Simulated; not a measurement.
# C3H4OSi: harmonic frequencies at the relaxed geometry

Wanted for C3H4OSi: harmonic frequencies at the relaxed geometry.

All numbers are computed with an electronic-structure code, driven from Python. Level of theory: B3LYP/6-31G*.

## Step 1: Starting point

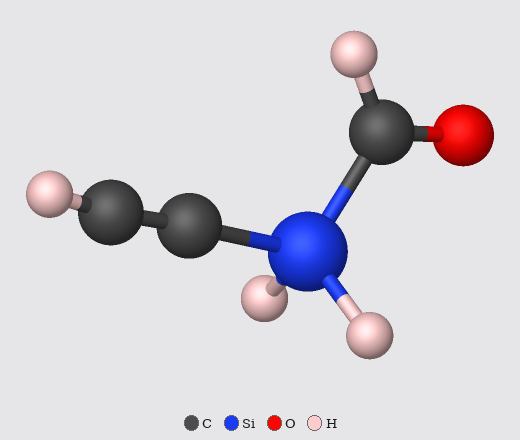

The structure that the script starts from, seen from a chosen angle (carbon dark grey, silicon blue, oxygen red, hydrogen pink).

No structure file is read: the coordinates are typed or built in the script.

## Step 2: The code

File freq_c3h4osi.py:

```python
"""Vibrations and zero-point energy of C3H4OSi."""

import dft
from ase import Atoms
from ase.thermochemistry import IdealGasThermo
import numpy as np

geometry_ang = [
    ("C", (2.1704, 0.0161, 1.3423)),
    ("C", (1.2122, -0.1601, 0.5719)),
    ("Si", (-0.2363, -0.5015, -0.6322)),
    ("C", (-1.5792, 0.6592, -0.329)),
    ("O", (-2.6533, 0.5422, -1.0385)),
    ("H", (2.9295, 0.2662, 1.9995)),
    ("H", (0.3495, -0.3632, -2.0008)),
    ("H", (-0.5648, -1.9104, -0.4543)),
    ("H", (-1.5394, 1.4052, 0.5241)),
]
system = dft.Crystal.molecule()
for symbol, xyz in geometry_ang:
    system = system.atom(symbol, xyz)

job = (
    system.calculation()
    .basis(gaussian="6-31G*")
    .functional("B3LYP")
)
symbols = [site.symbol for site in system.cartesian_sites]
start = np.array([site.position_ang for site in system.cartesian_sites], dtype=float)
r = job.relax(force_tolerance=0.003).run().report
end = np.array(r["positions_ang"])

print("final positions (A) and the move of each atom")
for symbol, xyz, old in zip(symbols, end, start):
    print(f"{symbol:2s} {xyz[0]:10.5f} {xyz[1]:10.5f} {xyz[2]:10.5f}   {np.linalg.norm(xyz - old):7.4f}")

# frequencies need a stationary point, so they are taken at the relaxed geometry
minimum = dft.Crystal.molecule()
for symbol, place in zip(symbols, end):
    minimum = minimum.atom(symbol, place.tolist())
vibrating = (
    minimum.calculation()
    .basis(gaussian="6-31G*")
    .functional("B3LYP")
    .phonons(temperatures=(100, 500, 100))
)
vib = vibrating.run().report["vibrations"]
sums = vib["harmonic_sums"]
modes = [m["omega_inv_cm"] for m in sums["modes_at_gamma"] if m["rigid_motion"] == "no"]
for number, w in enumerate(modes, start=1):
    print(f"mode {number:2d} {w:9.1f} 1/cm {w / 8065.544 * 1000:8.2f} meV")
print("imaginary modes:", sum(w < 0 for w in modes), " zero-point energy:", round(sums["zero_point_energy_ev"], 4), "eV")
# rigid rotor and ideal gas, symmetry number taken as one
gas = IdealGasThermo(vib_energies=[w / 8065.544 for w in modes if w > 0], geometry="linear" if len(modes) == 3 * len(symbols) - 5 else "nonlinear",
                     atoms=Atoms(symbols, positions=end), symmetrynumber=1, spin=0.0)
print(f"H(298 K) - E = {gas.get_enthalpy(298.15, verbose=False):.4f} eV")
print(f"S(298 K, 1 bar) = {96485.33 * gas.get_entropy(298.15, 1e5, verbose=False):.1f} J/(mol K) with symmetry number 1")
```

## Step 3: The calls as engine input

The engine receives this input (first run):

```yaml
crystal:
  periodic: [false, false, false]
  atoms:
    - { symbol: C, position_ang: [2.1704, 0.0161, 1.3423] }
    - { symbol: C, position_ang: [1.2122, -0.1601, 0.5719] }
    - { symbol: Si, position_ang: [-0.2363, -0.5015, -0.6322] }
    - { symbol: C, position_ang: [-1.5792, 0.6592, -0.329] }
    - { symbol: O, position_ang: [-2.6533, 0.5422, -1.0385] }
    - { symbol: H, position_ang: [2.9295, 0.2662, 1.9995] }
    - { symbol: H, position_ang: [0.3495, -0.3632, -2.0008] }
    - { symbol: H, position_ang: [-0.5648, -1.9104, -0.4543] }
    - { symbol: H, position_ang: [-1.5394, 1.4052, 0.5241] }
basis:
  gaussian:
    orbitals: "6-31G*"
hamiltonian:
  xc: b3lyp
relax:
  f_tol: 0.003
```

## Step 4: The run

The run is started by

```sh
python freq_c3h4osi.py
```

The log of the run:

```text
final positions (A) and the move of each atom
C     2.11770    0.06239    1.33042    0.0711
C     1.24171   -0.20767    0.53351    0.0679
Si   -0.12151   -0.55170   -0.63013    0.1253
C    -1.60366    0.65429   -0.30680    0.0334
O    -2.60757    0.57553   -0.98730    0.0763
H     2.89635    0.28938    2.02568    0.0482
H     0.32389   -0.35229   -2.03090    0.0410
H    -0.62174   -1.93708   -0.45467    0.0629
H    -1.53657    1.42084    0.50318    0.0263
mode  1      44.6 1/cm     5.53 meV
mode  2      99.6 1/cm    12.35 meV
mode  3     231.8 1/cm    28.73 meV
mode  4     270.3 1/cm    33.51 meV
mode  5     356.5 1/cm    44.20 meV
mode  6     471.9 1/cm    58.51 meV
mode  7     644.8 1/cm    79.94 meV
mode  8     682.5 1/cm    84.62 meV
mode  9     687.7 1/cm    85.26 meV
mode 10     701.5 1/cm    86.98 meV
mode 11     726.1 1/cm    90.03 meV
mode 12     848.4 1/cm   105.19 meV
mode 13     901.3 1/cm   111.74 meV
mode 14     943.2 1/cm   116.94 meV
mode 15    1403.6 1/cm   174.02 meV
mode 16    1768.6 1/cm   219.28 meV
mode 17    2158.1 1/cm   267.57 meV
mode 18    2267.9 1/cm   281.19 meV
mode 19    2274.7 1/cm   282.03 meV
mode 20    2848.5 1/cm   353.17 meV
mode 21    3476.6 1/cm   431.05 meV
imaginary modes: 0  zero-point energy: 1.4759 eV
H(298 K) - E = 1.6853 eV
S(298 K, 1 bar) = 341.2 J/(mol K) with symmetry number 1
```

It took 3.1 min on 1 thread of Arm Neoverse V1, shared host; peak memory 0.29 GiB.

## Step 5: What changed from run to run

The engine's inputs for the other runs:

Run 2, against run 1:

```diff
@@ -4,9 +4,9 @@
-    - { symbol: C, position_ang: [2.1704, 0.0161, 1.3423] }
-    - { symbol: C, position_ang: [1.2122, -0.1601, 0.5719] }
-    - { symbol: Si, position_ang: [-0.2363, -0.5015, -0.6322] }
-    - { symbol: C, position_ang: [-1.5792, 0.6592, -0.329] }
-    - { symbol: O, position_ang: [-2.6533, 0.5422, -1.0385] }
-    - { symbol: H, position_ang: [2.9295, 0.2662, 1.9995] }
-    - { symbol: H, position_ang: [0.3495, -0.3632, -2.0008] }
-    - { symbol: H, position_ang: [-0.5648, -1.9104, -0.4543] }
-    - { symbol: H, position_ang: [-1.5394, 1.4052, 0.5241] }
+    - { symbol: C, position_ang: [2.117699500205453, 0.06239074800533326, 1.3304169135886097] }
+    - { symbol: C, position_ang: [1.2417124311244887, -0.2076667290990492, 0.5335131706337825] }
+    - { symbol: Si, position_ang: [-0.12151198416889501, -0.5516979118279621, -0.6301269759139076] }
+    - { symbol: C, position_ang: [-1.6036587613442006, 0.6542948224055366, -0.3067957976927983] }
+    - { symbol: O, position_ang: [-2.6075701874938613, 0.5755262535199842, -0.9872965355584901] }
+    - { symbol: H, position_ang: [2.896345905101441, 0.28937678792024357, 2.025676529606581] }
+    - { symbol: H, position_ang: [0.3238907153055643, -0.35229289499576266, -2.0309035696752047] }
+    - { symbol: H, position_ang: [-0.6217413535394849, -1.9370754066771982, -0.45466520893436235] }
+    - { symbol: H, position_ang: [-1.5365662651905057, 1.420844330748875, 0.5031814739457898] }
@@ -18,2 +18,5 @@
-relax:
-  f_tol: 0.003
+phonons:
+  temperatures:
+    t_min: 100.0
+    t_max: 500.0
+    t_step: 100.0
```

## Step 6: Run by run

From the records of these 2 runs:

| run | kind of run | energy from run 2 (eV) | SCF cycles in all | CPU time (s) |
| --- | --- | --- | --- | --- |
| 1 | relaxation | 0.0000 | 88 | 41 |
| 2 | phonons | 0.0000 | 340 | 140 |

## Step 7: How the relaxation of run 1 went

Relaxation path:

```csv
step,E - E(step 1) (eV),largest force component (eV/Å)
1,0.0000,5.4106
2,-0.2145,2.7732
3,-0.3444,2.7846
4,-0.4907,0.6544
5,-0.5516,0.1146
6,-0.5544,0.0693
7,-0.5549,0.0634
8,-0.5551,0.0038
9,-0.5551,0.0004
```

Step 1 is the start.

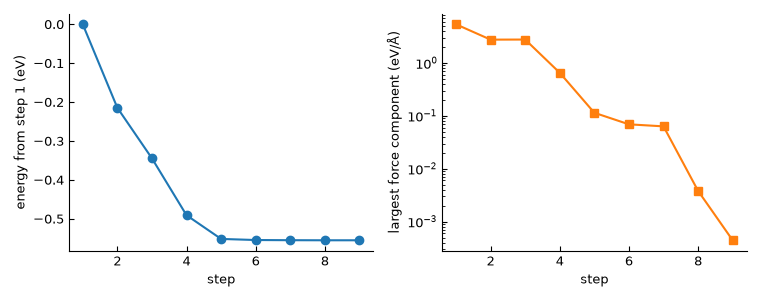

Energy and largest force along the relaxation.

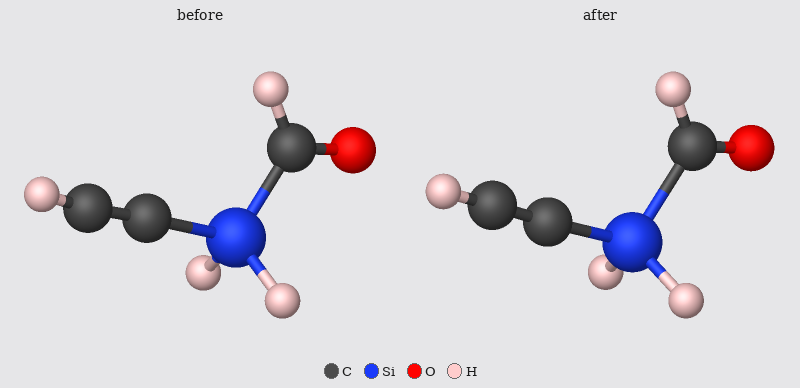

The structure before (left) and after (right) the relaxation, drawn at the same scale.

Before: Bond lengths: C1–C2 1.242 Å, C2–Si3 1.914 Å, Si3–C4 1.801 Å, C4–O5 1.293 Å, C1–H6 1.035 Å, Si3–H7 1.495 Å, Si3–H8 1.458 Å, C4–H9 1.134 Å. Angles: C1–C2–Si3 177.7°, C2–C1–H6 173.8°, C2–Si3–C4 110.1°, C2–Si3–H7 105.2°, C2–Si3–H8 105.4°, C4–Si3–H7 112.7°, C4–Si3–H8 115.7°, H7–Si3–H8 106.8°, Si3–C4–O5 118.0°, Si3–C4–H9 121.6°, O5–C4–H9 120.1°.

After: Bond lengths: C1–C2 1.215 Å, C2–Si3 1.825 Å, Si3–C4 1.938 Å, C4–O5 1.215 Å, C1–H6 1.068 Å, Si3–H7 1.483 Å, Si3–H8 1.483 Å, C4–H9 1.117 Å. Angles: C1–C2–Si3 177.3°, C2–C1–H6 179.2°, C2–Si3–C4 110.3°, C2–Si3–H7 110.6°, C2–Si3–H8 110.6°, C4–Si3–H7 107.7°, C4–Si3–H8 107.7°, H7–Si3–H8 109.8°, Si3–C4–O5 119.9°, Si3–C4–H9 120.1°, O5–C4–H9 120.0°.

## Step 8: Vibrations

Frequencies (cm⁻¹; negative: imaginary): 45, 100, 232, 270, 357, 472, 645, 682, 688, 702, 726, 848, 901, 943, 1404, 1769, 2158, 2268, 2275, 2849, 3477.

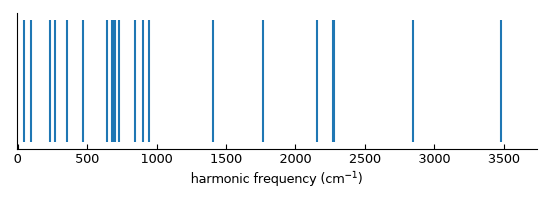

The harmonic frequencies as lines of equal height (no intensities).

## Step 9: Results

| quantity | value |
| --- | --- |
| runs compared | 2 |
| moves of the relaxation of run 1 | 8 |
| energy gained in run 1 | 0.555 eV |
| last largest force component of run 1 | 0.0004 eV/Å |
| highest frequency | 3477 cm⁻¹ |
| imaginary modes | 0 |
| zero-point energy | 1.476 eV |

What this shows: Run 1: After 8 moves the largest shift is 0.125 Å, of atom 3 (Si). All frequencies are real, so the geometry is a minimum. The values are harmonic; measured fundamentals also hold anharmonic shifts, mostly downward for stretches. Reading the output:
- The frequencies are harmonic and unscaled, in a modest basis.
- b3lyp holds the VWN-RPA fit, as in Gaussian; the form of ORCA and Turbomole is b3lyp5.
- The entropy takes a symmetry number of 1; a symmetric molecule's is lower by R ln(sigma).
